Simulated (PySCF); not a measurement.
NMR shielding calculation of C₂H₅N

C₂H₅N (n-methylmethanimine), SMILES C=NC, computed with GIAO OPBE/pcSseg-2 NMR shielding, non-relativistic, gas phase (PySCF 2.14.0).

The geometry comes from this level: GFN2-xTB. It belongs to a series of runs on one base structure; here: OPBE/pcSseg-2; guess sap. Figures and captions count atoms from 1; the log counts them from 0 in places.

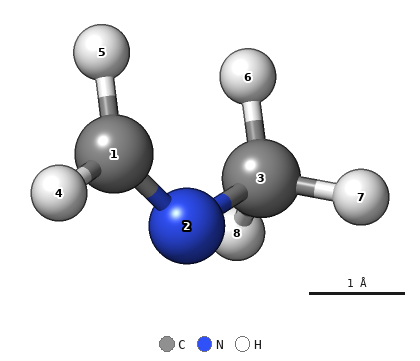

Fig. 1: The structure (ball-and-stick view, seen at a tilt; atoms are numbered from 1 in the order of the input). Bond lengths as drawn: C–H 1.08 to 1.10 Å and C–N 1.25 to 1.43 Å.

## The input
```
{"job": {"kind": "nmr", "xc": "OPBE", "basis": "pcSseg-2", "pop": true, "scf": {"guess": "sap"}}, "charge": 0, "multiplicity": 1}
C      1.243031    -0.177200     0.364154
N      0.131570    -0.713981     0.169609
C     -0.988047     0.067327    -0.248148
H      2.068393    -0.797777     0.680128
H      1.446553     0.893527     0.235978
H     -0.761207     1.135006    -0.375704
H     -1.353432    -0.344674    -1.189494
H     -1.777804    -0.052816     0.494392
```

The first line tells a small driver script what to run in PySCF; the rest is the geometry in Å.

Run as:
```bash
OMP_NUM_THREADS=1 python <driver script> task.json out
```

## What the program printed
```
final grid: 60272 points
cycle   1  E = -127.8382185899  dE =  4.964e+00  |g| = 3.994e+00  |ddm| = 3.847e+01
cycle   2  E = -119.8354354048  dE =  8.003e+00  |g| = 7.423e+00  |ddm| = 3.881e+01
cycle   3  E = -132.2326269627  dE = -1.240e+01  |g| = 2.538e+00  |ddm| = 4.729e+00
cycle   4  E = -133.2839091822  dE = -1.051e+00  |g| = 1.519e+00  |ddm| = 1.897e+00
cycle   5  E = -133.8974157550  dE = -6.135e-01  |g| = 3.654e-01  |ddm| = 1.094e+00
cycle   6  E = -133.9288371767  dE = -3.142e-02  |g| = 7.194e-02  |ddm| = 3.023e-01
cycle   7  E = -133.9291110359  dE = -2.739e-04  |g| = 7.062e-02  |ddm| = 8.568e-02
cycle   8  E = -133.9301934790  dE = -1.082e-03  |g| = 1.689e-02  |ddm| = 4.153e-02
cycle   9  E = -133.9302572574  dE = -6.378e-05  |g| = 3.927e-03  |ddm| = 1.783e-02
cycle  10  E = -133.9302608341  dE = -3.577e-06  |g| = 8.203e-04  |ddm| = 4.614e-03
cycle  11  E = -133.9302610574  dE = -2.233e-07  |g| = 8.987e-05  |ddm| = 9.665e-04
cycle  12  E = -133.9302610596  dE = -2.130e-09  |g| = 1.348e-05  |ddm| = 7.853e-05
cycle  13  E = -133.9302610596  dE = -3.200e-11  |g| = 3.606e-06  |ddm| = 1.421e-05
converged SCF energy = -133.9302610596

GIAO shielding tensors (ppm)
atom      isotropic    diamagn.    paramagn.     s11        s22        s33       span
  0 C       32.194     254.396    -222.202    -61.085     45.754    111.913    172.998
  1 N     -121.033     323.162    -444.195   -491.018   -145.894    273.813    764.831
  2 C      132.555     246.258    -113.703    104.964    116.466    176.236     71.272
  3 H       24.169      30.129      -5.960     23.184     23.972     25.352      2.167
  4 H       23.601      31.500      -7.900     20.769     24.781     25.251      4.482
  5 H       28.492      31.173      -2.681     26.607     27.391     31.478      4.871
  6 H       27.613      29.456      -1.843     25.294     26.776     30.769      5.475
  7 H       27.623      29.417      -1.795     25.322     26.756     30.790      5.468
```

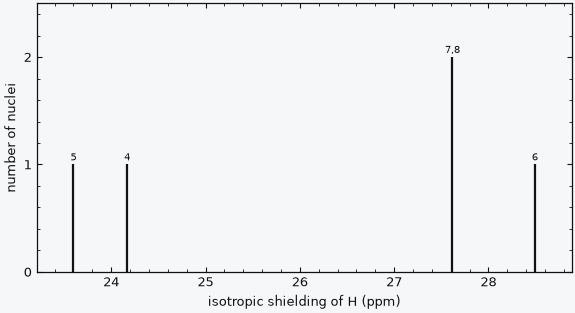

Fig. 2: Isotropic shieldings of the hydrogen nuclei in this fixed geometry, labelled by atom number; shielding grows to the right, so chemical shift grows to the left. The least shielded is H5 (23.6 ppm), the most shielded H6 (28.5 ppm).

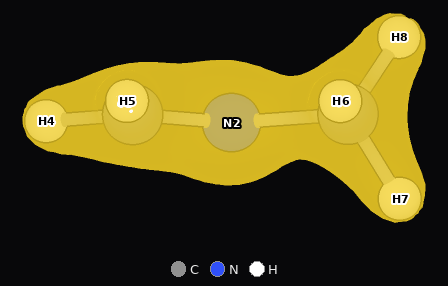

Fig. 3: Isosurface of the total electron density at 1 e/Å³ (yellow), seen from the side. At this value the surface is in one piece. On the grid the lowest density along these lines, outside the cores, is 2.7 e/Å³ (C–N, 1.25 Å), 2 e/Å³ (C–H, 1.08 Å) and 1.9 e/Å³ (C–N, 1.43 Å).

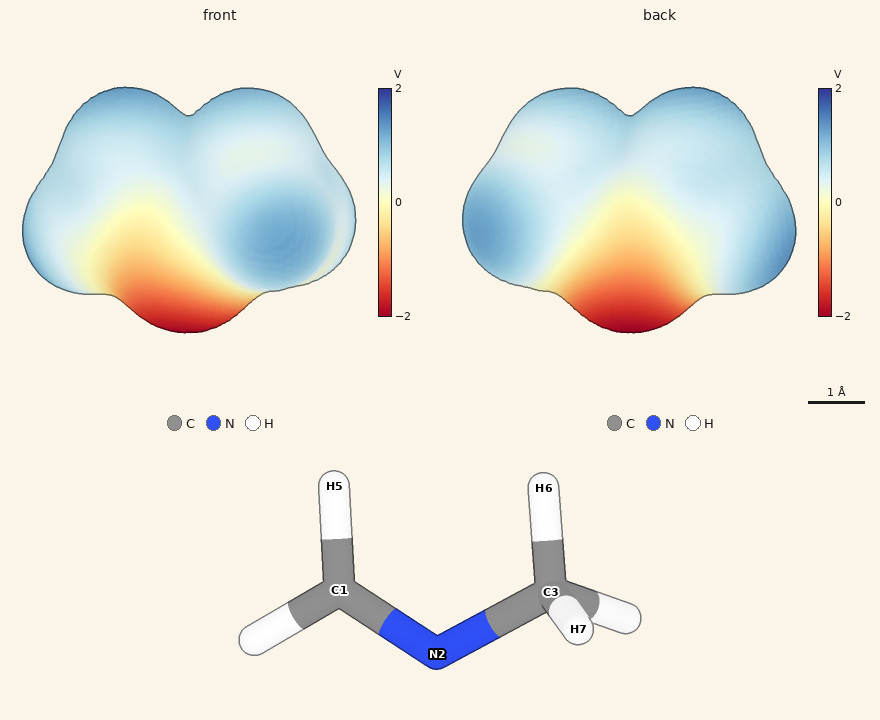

Fig. 4: The molecular electrostatic potential painted on the density surface at 0.004 e/bohr³, seen at a tilt and from behind; red is negative and blue positive. The bare structure is drawn below in the same view.

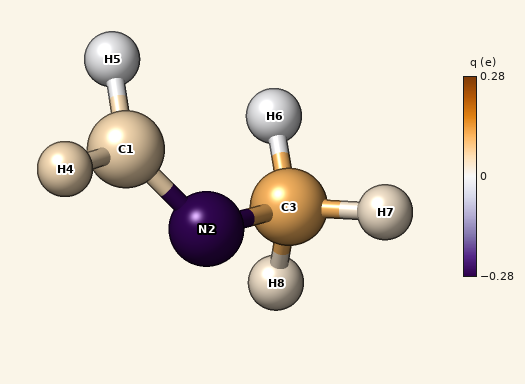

Fig. 5: Mulliken charges, as the colour of each atom (ball-and-stick view, seen at a tilt; atoms are numbered from 1 in the order of the input; Mulliken charges depend strongly on the basis). By element: C +0.06 to +0.11, N −0.27 and H −0.01 to +0.05 e.

## Key numbers

- outcome: converged
- total energy: −133.930261 hartree
- HOMO: −5.74 eV
- LUMO: −1.30 eV
- dipole moment: 1.30 D
- isotropic shielding, C: 32.2 to 132.6 ppm
- isotropic shielding, N: −121.0 ppm
- isotropic shielding, H: 23.6 to 28.5 ppm
- hardware: 1 CPU thread, shared host
- wall time: 16 s
- peak memory: 0.68 GiB

## Remarks

Settings chosen away from the usual ones: OPBE/pcSseg-2; guess sap.

Hardware used: one thread of Arm Neoverse V1. The machine was shared with other jobs.
